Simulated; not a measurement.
# Single-point calculation, with input and output: SiO2

The run: single-point calculation of SiO2 (I4/mmm, 3 atoms in the cell). Method and program: DFT PBE, scalar-relativistic, plane waves, PAW, spin-polarised.

The structure was built on a prototype by a generator; it need not be a known phase. It belongs to a series of runs on one base structure; here: MoSi2 (C11b) type (I4/mmm, No. 139). Figures and captions count atoms from 1; the log counts them from 0 in places.

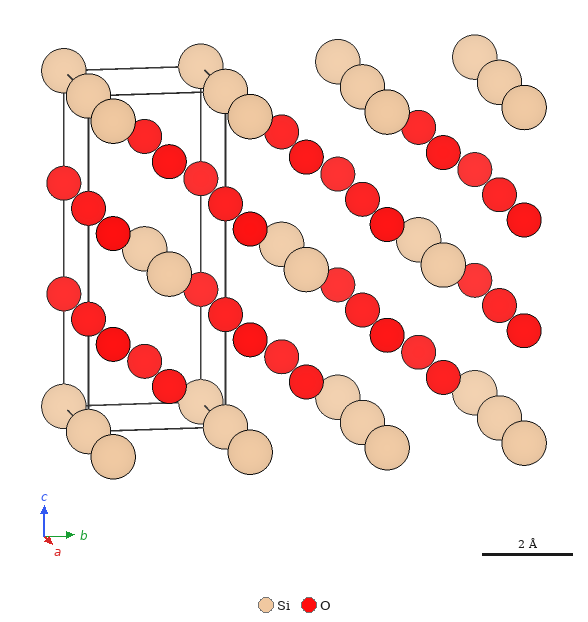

Fig. 1: The structure as given in the input (ball-and-stick view of the cell 2 times as large as that of the calculation, set on its symmetry axes, repeated 2 × 3 × 1, seen slightly off an axis). An atom can appear more than once, as a periodic image.

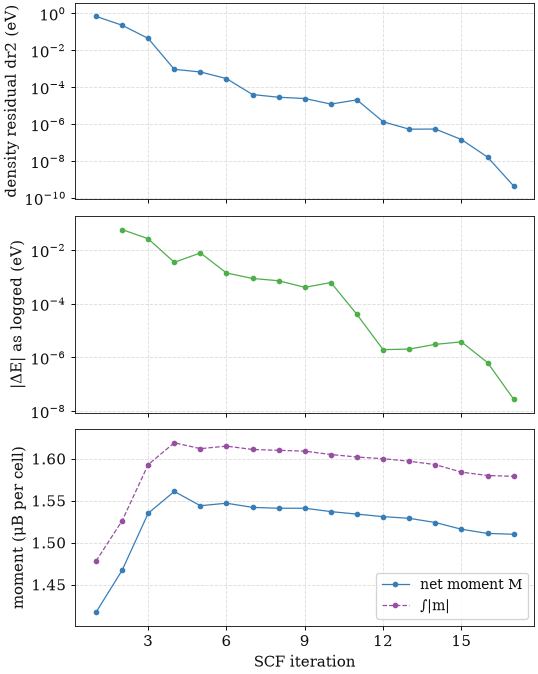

Fig. 2: Convergence of the self-consistent field: density residual dr2, size of the energy change and magnetic moment against the SCF iteration. The residual falls almost steadily, with no more than small rises. The net moment goes from 1.4 to 1.5 μB per cell.

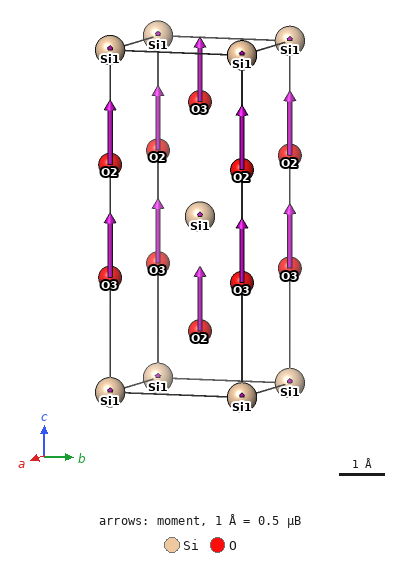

Fig. 3: Magnetic moments of the sites as pink arrows (ball-and-stick view of the cell 2 times as large as that of the calculation, set on its symmetry axes, seen slightly off an axis; atoms are numbered from 1 in the order of the input); small moments hardly show. The run is collinear, so the axis drawn is arbitrary. Site moments: O2, O3 (0.73 μB); Si1 (0.06 μB). They are counted near the atoms and needn't add up to the moment of the cell.

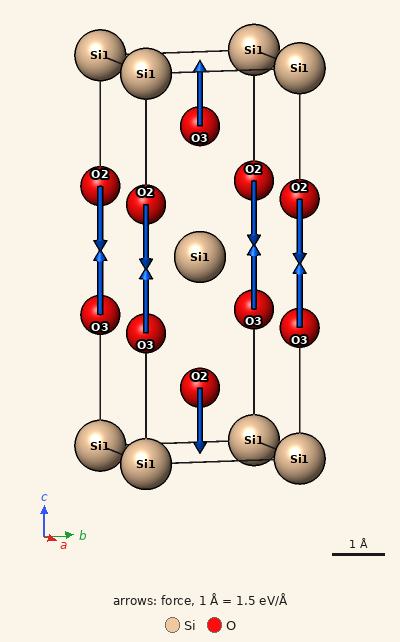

Fig. 4: Forces on the atoms as blue arrows (ball-and-stick view of the cell 2 times as large as that of the calculation, set on its symmetry axes, seen slightly off an axis; atoms are numbered from 1 in the order of the input). The largest act on O2, O3 (1.97 eV/Å). The geometry is not a stationary point of this energy.

The input that produced these results follows, with the program's output.

### Input
```yaml
crystal:
  lattice:
    - [-1.5597560892, 1.5597560892, 3.8262766562]
    - [1.5597560892, -1.5597560892, 3.8262766562]
    - [1.5597560892, 1.5597560892, -3.8262766562]
  atoms:
    - { symbol: Si, position: [0.0, 0.0, 0.0] }
    - { symbol: O, position: [0.665, 0.665, 0.0], spin: 1.0 }
    - { symbol: O, position: [0.335, 0.335, 0.0], spin: 1.0 }
basis:
  ecutwfc: 420
kpoints:
  mp_grid: { grid: [8, 8, 8] }
hamiltonian:
  xc: pbe
scf:
  occupations: { method: gaussian, width: 0.1 }
  lower_state_search: "off"
output:
  forces: true
  stress: true
  eigenvalues: true
  populations: true
magnetization:
  spin_polarized: true
```

Launched with:
```bash
dft run input.yaml --threads 1 --pin off --max-ram 2560MiB --backend cpu --events-out ev --progress --plain --runs-dir out
```

### The program's output
```
basis.fft_grid_basis auto: the FFT boxes are laid along the combinations [[1, 0, 1], [0, 1, 1], [0, 0, 1]] of the cell's own vectors, 3.120, 3.120 and 4.417 Å long. The dense box has 24×24×30 points. Along the cell's own vectors, as sized, it would have 30×30×30, 1.56 times as many. Of the 16 symmetry operations that the crystal satisfies within crystal.symmetry.tolerance (time reversal apart; of a slab, those that keep its plane) the dense box along the cell's own vectors carries 16, and the one as laid loses 12 of those. basis.fft_grid_basis: typed keeps the cell's own vectors: state it where this run's energies or levels are differenced outside the engine with another run's, or held beside a run that keeps those vectors.
Engine: dft, aarch64-unknown-linux-gnu
Pseudopotentials: kind: paw
Pseudopotential: Si, paw, valence charge 4, recommended cutoff 420 eV (normal), Si.paw
Pseudopotential: O, paw, valence charge 6, recommended cutoff 420 eV (normal), O.paw
Functional definition: PBE
  parameter kappa = 0.804
  parameter beta = 0.06672455060314922
  exchange = pbe_x(kappa = kappa, mu = beta*pi^2/3)
  correlation = pbe_c(beta = beta)
Crystal: 3 atoms, lattice volume = 37.235 Å³
Basis set: ecut = 420 eV, 761 PW (Γ), FFT grids on a1+a3, a2+a3, a3, exchange–correlation on 48×48×60 points (8 copies of the dense FFT grid, shifted against one another)
Bands: 13, of which v1, the nominal top of the filled ones, is band 8 counted from 1 (7 counted from 0)
Symmetry: 16 space group operations
Space group: I4/mmm (ITA 139), of the structure as read, at distance tolerance 3.3e-5 Å
Magnetic group: BNS 139.531 (UNI 1191), of the structure as read, at distance tolerance 3.3e-5 Å
k-points: 59 of 512
Non-local potential: Si, projectors of the file, l = 0: 2, l = 1: 2, l = 2: 2
Non-local potential: O, projectors of the file, l = 0: 2, l = 1: 2, l = 2: 1
PAW form: soft (Blöchl's): semilocal exchange-correlation on the pseudo side does not see the compensation charge
PAW one-centre angular grid: Si, 110 points (default); XC on 64 Gauss nodes
PAW one-centre angular grid: O, 110 points (default); XC on 64 Gauss nodes
Initial density: superposition of atomic densities (chi_scale 0.1, normalization cell, long waves kept (reshape's long-wave potential 0.05 eV rms))
Starting moments: Σ|m| = 2 μB on 2 of 3 sites
Initial wavefunctions: pseudopotential atomic-orbital guess
Functional: x = pbe(κ = 0.804, μ = 0.2195149727645171), c = pbe(β = 0.06672455060314922)
SCF iter   1: F=—  HF=-1764.066718 eV  |F-HF|=—  |Δ(HF+E_count)|=         —  Δρ=3.00e-2 (↑1.30e-2 ↓3.00e-2)  dr2=6.93e-1  dr2_m=8.27e-2  M=1.417 μB ∫|m|=1.478 μB  β_m=0.30  ethr=3.10e-3  ⟨swp⟩=5.6  Hψ=8611  notcnv=0
preconditioner: auto → Kerker (q_TF=auto, 2.370 Å⁻¹)  [metal: Δε(μ)=0.009 eV  Ē_g=11.952 eV  σ=0.100 eV  W_gap=0.05  n_scr=10 (ndim 8)  ℏωp=24.3 eV  f_vac=0.000  D(μ)=3.81/eV (n_scr^D=36)]
spin=Collinear: Kerker preconditioning applied to the charge; magnetization (m = ρ↑ − ρ↓) channel mixes plain (no charge-response kernel on spin).
SCF iter   2: F=—  HF=-1764.008612 eV  |F-HF|=—  |Δ(HF+E_count)|=   5.81e-2  Δρ=1.83e-2 (↑1.09e-2 ↓1.83e-2)  dr2=2.29e-1  dr2_m=3.42e-2  M=1.467 μB ∫|m|=1.526 μB  β_m=0.30  ethr=3.10e-3  ⟨swp⟩=1.9  Hψ=2739  notcnv=0  defer=1
SCF iter   3: F=—  HF=-1763.982172 eV  |F-HF|=—  |Δ(HF+E_count)|=   2.64e-2  Δρ=1.03e-2 (↑7.46e-3 ↓1.03e-2)  dr2=4.42e-2  dr2_m=1.31e-2  M=1.535 μB ∫|m|=1.593 μB  β_m=0.30  ethr=1.43e-3  ⟨swp⟩=2.0  Hψ=1959  notcnv=0  defer=19
SCF iter   4: F=—  HF=-1763.978664 eV  |F-HF|=—  |Δ(HF+E_count)|=   3.51e-3  Δρ=5.36e-3 (↑5.36e-3 ↓4.53e-3)  dr2=9.31e-4  dr2_m=7.99e-3  M=1.561 μB ∫|m|=1.619 μB  β_m=1.00  ethr=2.76e-4  ⟨swp⟩=2.5  Hψ=3364  notcnv=0  defer=39
SCF iter   5: F=—  HF=-1763.986494 eV  |F-HF|=—  |Δ(HF+E_count)|=   7.83e-3  Δρ=2.35e-3 (↑1.85e-3 ↓2.35e-3)  dr2=6.71e-4  dr2_m=1.24e-3  M=1.544 μB ∫|m|=1.612 μB  β_m=0.30  ethr=5.82e-6  ⟨swp⟩=2.0  Hψ=2608  notcnv=0  defer=40
SCF iter   6: F=—  HF=-1763.987895 eV  |F-HF|=—  |Δ(HF+E_count)|=   1.40e-3  Δρ=1.92e-3 (↑1.70e-3 ↓1.92e-3)  dr2=2.93e-4  dr2_m=9.88e-4  M=1.547 μB ∫|m|=1.615 μB  β_m=1.00  ethr=4.19e-6  ⟨swp⟩=2.1  Hψ=2186  notcnv=0  defer=43
SCF iter   7: F=—  HF=-1763.988770 eV  |F-HF|=—  |Δ(HF+E_count)|=   8.76e-4  Δρ=9.71e-4 (↑5.80e-4 ↓9.71e-4)  dr2=3.99e-5  dr2_m=1.99e-4  M=1.542 μB ∫|m|=1.611 μB  β_m=0.30  ethr=1.83e-6  ⟨swp⟩=2.0  Hψ=2454  notcnv=0  defer=43
SCF iter   8: F=—  HF=-1763.989490 eV  |F-HF|=—  |Δ(HF+E_count)|=   7.20e-4  Δρ=9.17e-4 (↑5.61e-4 ↓9.17e-4)  dr2=2.86e-5  dr2_m=1.83e-4  M=1.541 μB ∫|m|=1.610 μB  β_m=0.30  ethr=2.50e-7  ⟨swp⟩=2.4  Hψ=2307  notcnv=0  defer=43
Mixer restart at iter 8: flushing history
spin-set hold released at iteration 8 (site moments contracting): the magnetisation degrees of freedom join the quasi-Newton model from the next iteration; the mixer history was flushed
SCF iter   9: F=—  HF=-1763.989899 eV  |F-HF|=—  |Δ(HF+E_count)|=   4.09e-4  Δρ=8.65e-4 (↑5.05e-4 ↓8.65e-4)  dr2=2.44e-5  dr2_m=1.58e-4  M=1.541 μB ∫|m|=1.609 μB  β_m=0.62  ethr=1.79e-7  ⟨swp⟩=2.4  Hψ=2249  notcnv=0  defer=43
SCF iter  10: F=—  HF=-1763.990516 eV  |F-HF|=—  |Δ(HF+E_count)|=   6.17e-4  Δρ=4.46e-4 (↑2.32e-4 ↓4.46e-4)  dr2=1.22e-5  dr2_m=3.79e-5  M=1.537 μB ∫|m|=1.605 μB  β_m=0.82  ethr=1.52e-7  ⟨swp⟩=2.0  Hψ=2490  notcnv=0  defer=43
SCF iter  11: F=—  HF=-1763.990556 eV  |F-HF|=—  |Δ(HF+E_count)|=   3.98e-5  Δρ=2.07e-4 (↑2.07e-4 ↓7.95e-5)  dr2=2.06e-5  dr2_m=2.73e-6  M=1.534 μB ∫|m|=1.602 μB  β_m=0.75  ethr=7.62e-8  ⟨swp⟩=2.1  Hψ=2477  notcnv=0  defer=43
SCF iter  12: F=—  HF=-1763.990554 eV  |F-HF|=—  |Δ(HF+E_count)|=   1.95e-6  Δρ=1.18e-4 (↑8.38e-5 ↓1.18e-4)  dr2=1.35e-6  dr2_m=3.35e-6  M=1.531 μB ∫|m|=1.600 μB  β_m=0.88  ethr=7.62e-8  ⟨swp⟩=2.2  Hψ=2372  notcnv=0  defer=43
SCF iter  13: F=—  HF=-1763.990556 eV  |F-HF|=—  |Δ(HF+E_count)|=   2.05e-6  Δρ=9.28e-5 (↑7.82e-5 ↓9.28e-5)  dr2=5.31e-7  dr2_m=2.44e-6  M=1.529 μB ∫|m|=1.597 μB  β_m=0.38  ethr=8.42e-9  ⟨swp⟩=2.3  Hψ=2395  notcnv=0  defer=43
SCF iter  14: F=—  HF=-1763.990559 eV  |F-HF|=—  |Δ(HF+E_count)|=   3.07e-6  Δρ=7.59e-5 (↑7.59e-5 ↓6.61e-5)  dr2=5.41e-7  dr2_m=1.31e-6  M=1.524 μB ∫|m|=1.593 μB  β_m=0.97  ethr=3.32e-9  ⟨swp⟩=2.0  Hψ=2472  notcnv=0  defer=43
SCF iter  15: F=—  HF=-1763.990563 eV  |F-HF|=—  |Δ(HF+E_count)|=   3.80e-6  Δρ=2.66e-5 (↑2.28e-5 ↓2.66e-5)  dr2=1.46e-7  dr2_m=1.74e-7  M=1.516 μB ∫|m|=1.584 μB  β_m=0.98  ethr=3.32e-9  ⟨swp⟩=2.9  Hψ=2928  notcnv=0  defer=43
iter 16 did not close the SCF: its close was put off for a magnetic moment that had not settled (scf_convergence_deferred on its scf_iter line)
SCF iter  16: F=-1763.990564 eV  HF=-1763.990564 eV  |F-HF|=5.31e-9  |Δ(HF+E_count)|=   6.45e-7  Δρ=6.39e-6 (↑4.61e-6 ↓6.39e-6)  dr2=1.64e-8  dr2_m=6.35e-9  M=1.511 μB ∫|m|=1.580 μB  β_m=0.99  ethr=6.25e-10  ⟨swp⟩=7.3  Hψ=7666  notcnv=0
SCF iter  17: F=-1763.990564 eV  HF=-1763.990564 eV  |F-HF|=8.44e-11  |Δ(HF+E_count)|=   2.79e-8  Δρ=5.25e-7 (↑5.25e-7 ↓5.01e-7)  dr2=4.47e-10  dr2_m=5.82e-12  M=1.510 μB ∫|m|=1.579 μB  ethr=1.02e-10  ⟨swp⟩=2.0  Hψ=5173  notcnv=0
SCF 1 converged in 17 iterations: F = -1763.990564 eV  dr2 = 4.47e-10
  greatest PAW one-centre occupation: 0.887 electrons in one spin orbital (limit 2), on the O atom at site 2 (counted from 0), in its partial waves of l = 0
SCF converged after 17 iterations
Magnetization: 1.5104 μB (8.7552 up, 7.2448 down)
Absolute magnetization: 1.5791 μB (∫|ρ↑−ρ↓|, with the PAW one-centre terms)
Spin contamination: 0.0186 ħ² per cell (⟨S²⟩ above its minimum at these occupations)
Per-site moments (μB) at R_I (Å): [(0.05638974410867282, 1.048433237657481), (0.734599006098116, 1.04170381965045), (0.7345990060981162, 1.04170381965045)]
Free energy (F): -1763.990564 eV
Harris-Foulkes:  -1763.990564 eV  (|F-HF|=8.44e-11)
Internal energy: -1763.975203 eV  (E = F + TS)
E sigma→0 (E₀):  -1763.982884 eV
Entropy (-TS):   -0.015360 eV (-5.120 meV/atom)
Fermi energy:    4.880332 eV
--- Per-component energies (eV) ---
  E_band       = -23.009505
  E_kinetic    = 369.877940
  E_local      = -694.541556  (includes V_loc(G=0)·N_el)
  E_nonlocal   = 120.922648
  E_hartree    = 237.999431
  E_xc         = -196.402958
  E_vxc        = -226.455549  (∫ρ·V_xc dr)
  E_paw        = -824.166771  (= ΣΔE_a)
  E_vpaw       = -68.816043  (= ΣTr[D̂ρ^β])
  E_aug_tail   = 0.004498  (compensation charges beyond the density's cutoff)
  E_ewald      = -777.668435
  E_smearing   = -0.015360  (= −TS)
  E_closure    = -0.000000  (closes the sum)
  Σ components = -1763.990564   (vs F -1763.990564, Δ=0.00e0)
--- Forces (eV/Å), atoms counted from 1 ---
  atom   1  Si    -0.00000000    -0.00000000    -0.00000000
  atom   2  O     -0.00000000     0.00000000    -1.96705173
  atom   3  O      0.00000000    -0.00000000     1.96705173
  max |Σ_I F_I| component: 2.22e-16 eV/Å
--- Stress (GPa, compression-positive) ---
      -20.661026       0.000000       0.000000
        0.000000     -20.661026       0.000000
        0.000000      -0.000000     -30.664437
  P = ⅓ Tr σ = -23.9955 GPa (-239.955 kbar)
--- Band table (eV; the first three rows and the last of 118) ---
  k-point 0 ↑: bands = ["-13.7219", "-11.3785", "-1.2154", "1.7794", "2.2874", "2.5231", "2.5231", "3.3921", "3.3921", "9.6523", "11.3672", "11.3672", "13.0344"]
  k-point 1 ↑: bands = ["-13.5330", "-11.4344", "-1.0608", "0.8782", "1.5920", "2.2529", "3.0647", "3.4846", "4.3088", "9.8514", "9.9800", "10.4851", "15.5550"]
  k-point 2 ↑: bands = ["-13.0526", "-11.5772", "-1.0701", "0.6097", "1.4829", "1.6525", "2.3070", "4.1344", "4.2626", "9.0091", "9.3878", "10.2755", "17.7086"]
  k-point 58 ↓: bands = ["-11.8875", "-11.0726", "-2.2132", "2.6917", "2.6917", "4.2002", "5.2321", "5.2321", "6.3814", "8.5407", "12.0669", "12.0669", "12.2539"]
--- Löwdin populations: 3 sites ---
  site symbol       q [e]    m [muB]
     0     Si      3.0876     0.0042
     1      O      6.4057     0.7581
     2      O      6.4057     0.7581
  spilling = 0.006312 (of n_electrons = 16.000000)
```

### Key numbers

| quantity | value |
| --- | --- |
| outcome | converged |
| space group (tolerance 0.01 Å) | I4/mmm (139) |
| electrons treated | 16 |
| free energy | −1763.9906 eV |
| Fermi energy | 4.880 eV |
| gap on the k-point mesh | none (metallic) |
| net moment of the cell | 1.51 μB |
| integrated absolute moment | 1.58 μB |
| pressure | −24.00 GPa |
| largest force (length of the vector) | 1.967 eV/Å |
| hardware | 1 thread of Arm Neoverse V1, 24 GiB of memory available, shared host |
| wall time | 6.4 s |
| peak memory | 0.31 GiB |

The cell is under a tension of 24 GPa at this level, so it is not at its equilibrium volume.
